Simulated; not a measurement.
# Simulated STM of Pt(110)-(2x1)-Sb surface alloy, part 3 of 3

What would an STM show on Pt(110)-(2x1)-Sb surface alloy at several biases?

Plane-wave DFT, PBEsol, built-in PAW (the session's first sound run).

So far, work function, upper face (eV): step 2 (relaxing the slab) 4.53; step 3 (band densities for the images) 4.51.

### 5. Varying the input

Level of this step: plane-wave DFT, PBEsol, built-in PAW; Tersoff-Hamann images.

Another changed input: it repeats the earlier run that gave the images with scf.occupations.method from fermi_dirac to cold and scf.occupations.width from 0.05 to 0.005; its output block differs too.

input.yaml reads:

```yaml
crystal:
  lattice:
    - [3.92, 0.0, 0.0]
    - [0.0, 5.5437171645, 0.0]
    - [0.0, 0.0, 22.8917171645]
  atoms:
    - { symbol: Pt, position: [0.0, 0.0, 0.3713133418] }
    - { symbol: Pt, position: [0.0, 0.5, 0.3713133418] }
    - { symbol: Pt, position: [0.5, 0.25, 0.4318561696] }
    - { symbol: Pt, position: [0.5, 0.75, 0.4318561696] }
    - { symbol: Pt, position: [0.0, 0.0, 0.4897376987] }
    - { symbol: Pt, position: [0.0, 0.5, 0.4933999562] }
    - { symbol: Pt, position: [0.5, 0.2513921172, 0.5571878272] }
    - { symbol: Pt, position: [0.5, 0.7486078828, 0.5571878272] }
    - { symbol: Pt, position: [0.0, 0.0, 0.607456144] }
    - { symbol: Sb, position: [0.0, 0.5, 0.6158799731] }
kpoints:
  mp_grid: { grid: [16, 12, 1] }
hamiltonian:
  xc: pbesol
scf:
  occupations: { method: cold, width: 0.005 }
  convergence: { dr2_threshold: 1.0e-09 }
  n_extra_bands: 22
efield:
  axis: 3
  dipole_correction: true
  ramp_position: 0.97
  ramp_width: 0.06
output:
  band_densities: [{ e_range: [-1.0, 0] }, { e_range: [0, 1.0] }]
  write_potential: true
  write_density: true
  volumetric_format: npy
```

Run with:

```
$ dft run input.yaml --threads 4 --pin off --max-ram 6144MiB --backend cpu --events-out ev --progress --plain --runs-dir out
```

Numbers of over 12 decimals in the logs are rounded to 6 here.

Output:

```text
[...]
Crystal: 10 atoms, lattice volume = 497.468 Å³
Basis set: ecut = 420 eV, 9783 PW (Γ)
Bands: 111, of which v1, the nominal top of the filled ones, is band 89 counted from 1 (88 counted from 0)
Symmetry: 4 space group operations
[...]
k-points: 63 of 192
[...]
SCF iter   1: F=—  HF=-117858.802766 eV  |F-HF|=—  |Δ(HF+E_count)|=         —  Δρ=1.26e-2  dr2=8.13e0  ethr=1.77e-3  p=0.041 e·Å  D=1.47e-2 V/Å  ΔV_dip=-0.34 eV  dr2_dipole=2.58e0  V_vac-E_F(+/−)=4.69/5.03 eV  ⟨swp⟩=8.1  Hψ=30811  notcnv=0  defer=310
[...]
SCF iter  16: F=-117858.609823 eV  HF=-117858.609823 eV  |F-HF|=3.87e-9  |Δ(HF+E_count)|=   2.70e-8  S|Δr|=    0.00e0  Δρ=2.73e-7  dr2=8.51e-10  ethr=1.00e-12  p=0.106 e·Å  D=3.87e-2 V/Å  ΔV_dip=-0.89 eV  dr2_dipole=4.19e-12  V_vac-E_F(+/−)=4.50/5.38 eV  ⟨swp⟩=16.2  Hψ=34135  notcnv=0
SCF 1 converged in 16 iterations: F = -117858.609823 eV  dr2 = 8.51e-10
[...]
SCF converged after 16 iterations
Stability not checked: this state was not tested for a lower state beside it, because cold or Methfessel-Paxton smearing, or corrected tetrahedra, fill the levels in a way that the test cannot read (fill_not_monotonic; see scf.lower_state_search)
Free energy (F): -117858.609823 eV
[...]
Internal energy: -117858.609843 eV  (E = F + TS)
E sigma→0 (E₀):  -117858.609830 eV
Entropy (-TS):   0.000020 eV (0.002 meV/atom)
Fermi energy:    3.584070 eV
Step filling:    the computed levels leave a gap of 0.0017 eV = 0.3 smearing widths at the electron count; against every level under it full and every level over it empty, smearing changes F+E_penalty+E_count by +7.18e-3 meV and its σ→0 estimate by +4.15e-4 meV
Dipole field:    D = 0.038690 V/Å  (p = 0.106366 e·Å, saw-weighted, corrected)
Work function:   Φ+ = 4.4957 eV   Φ− = 5.3814 eV
[...]
--- Band table (eV; the first three rows and the last of 63) ---
  k-point 0: bands = [... 85 lower, 3.3555, 3.5543, 3.9011, 4.0142, 4.0378, 4.0984, 4.3256, 5.1925, ... 18 higher]
  k-point 1: bands = [... 85 lower, 3.3331, 3.5564, 3.8115, 3.9198, 3.9872, 4.1643, 4.2898, 5.0428, ... 18 higher]
  k-point 2: bands = [... 85 lower, 3.3618, 3.5565, 3.5887, 3.6511, 3.9723, 4.0662, 4.3383, 4.4230, ... 18 higher]
  k-point 62: bands = [... 85 lower, 2.9210, 3.2752, 3.3212, 3.4453, 3.5509, 4.0579, 4.6929, 4.9623, ... 18 higher]
--- Band densities, each state counted as filled ---
  window                                       electrons  max residual (eV)  cut levels
  e_range: [-1, 0]                             14.750000             3.1e-6           0
  e_range: [0, 1]                               7.208333             2.4e-4           0
```

Wall time 75 s (4 threads of Intel Xeon 6975P-C (Granite Rapids), shared host); peak memory 3.8 GiB; 5 min of CPU time.

This step gave:

```
work function, upper face      : 4.496 eV
work function, lower face      : 5.381 eV
dipole along the normal        : 0.1064 e·Å
decay constant at -1 V         : 1.219 Å⁻¹
decay constant at +1 V         : 1.123 Å⁻¹
step between the vacuum levels : -0.8857 eV
```

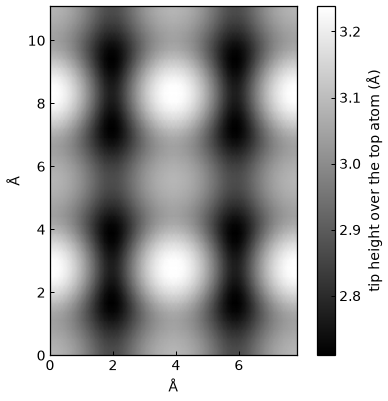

Tip height over the top atom over a1 and a2. Constant current at the density 1.475e-04 e/Å^3, sample bias -1 V. The cell is repeated, with its origin at the lower left corner.

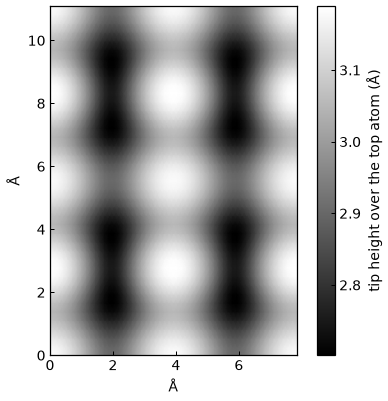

Tip height over the top atom over a1 and a2. Constant current at the density 2.639e-04 e/Å^3, sample bias +1 V. The cell is repeated, with its origin at the lower left corner.

| quantity | this run | earlier run | difference |
| --- | --- | --- | --- |
| work function, upper face (eV) | 4.496 | 4.507 | -0.011 |
| work function, lower face (eV) | 5.381 | 5.375 | 0.0060 |
| dipole along the normal (e·Å) | 0.1064 | 0.1043 | 0.0020 |
| decay constant at -1 V (Å⁻¹) | 1.219 | 1.220 | -0.0011 |
| corrugation at -1 V, setpoint from 3 Å (Å) | 0.5368 | 0.5369 | -1.1e-4 |
| decay constant at +1 V (Å⁻¹) | 1.123 | 1.124 | -0.0010 |
| corrugation at +1 V, setpoint from 3 Å (Å) | 0.4961 | 0.4964 | -3.1e-4 |

What moves beyond 0.01 in its unit (for the dipole 0.5 % and 5e-5 e·Å, for corrugations under 0.1 Å a tenth of their size): dipole along the normal (+0.00202 e·Å) and work function, upper face (-0.0109 eV).

### 6. Summary of results

```yaml
work_function: 4.51 eV
filled_states_sample_bias_minus_0p3_v_setpoint_the_mean_density_at_3_a: corrugation 0.73 Å, highest over Pt
filled_states_sample_bias_minus_0p3_v_setpoint_the_mean_density_at_4p5_a: corrugation 0.39 Å, highest over Pt
filled_states_sample_bias_minus_1_v_setpoint_the_mean_density_at_3_a: corrugation 0.54 Å, highest over Sb
filled_states_sample_bias_minus_1_v_setpoint_the_mean_density_at_4p5_a: corrugation 0.20 Å, highest over Sb
filled_states_sample_bias_minus_2_v_setpoint_the_mean_density_at_3_a: corrugation 0.53 Å, highest over Sb
filled_states_sample_bias_minus_2_v_setpoint_the_mean_density_at_4p5_a: corrugation 0.20 Å, highest over Sb
empty_states_sample_bias_plus_0p3_v_setpoint_the_mean_density_at_3_a: corrugation 0.77 Å, highest over Pt
empty_states_sample_bias_plus_0p3_v_setpoint_the_mean_density_at_4p5_a: corrugation 0.50 Å, highest over Pt
empty_states_sample_bias_plus_1_v_setpoint_the_mean_density_at_3_a: corrugation 0.50 Å, highest over Sb
empty_states_sample_bias_plus_1_v_setpoint_the_mean_density_at_4p5_a: corrugation 0.23 Å, highest over Pt
empty_states_sample_bias_plus_2_v_setpoint_the_mean_density_at_3_a: corrugation 0.57 Å, highest over Sb
empty_states_sample_bias_plus_2_v_setpoint_the_mean_density_at_4p5_a: corrugation 0.30 Å, highest over Sb
```

**Reading.** The bright spots lie over Pt or, by bias and height, over Sb in the filled states and over Pt or, by bias and height, over Sb in the empty states, with corrugations from 0.20 to 0.77 Å. Between 3 and 5 Å the density falls as exp(−2κz) with κ from 1.01 to 1.26 Å⁻¹, so the current drops by a factor of 7.5 to 12 per ångström. The Tersoff-Hamann model takes an s-wave tip and leaves out forces between tip and sample. The in-plane cell was held at the value typed in, not relaxed. Spin-orbit coupling is left out, which matters for the bands of elements this heavy.

[Logs are printed without paths, hosts, clocks, repeated set-up lines and the standing remarks that a program may print on its own settings, such as how far it seeks lower states.]

[Hosts, paths, dates, database ids (printed as entryN), source tags and the programs' standing remarks are cut or masked in the printed files.]
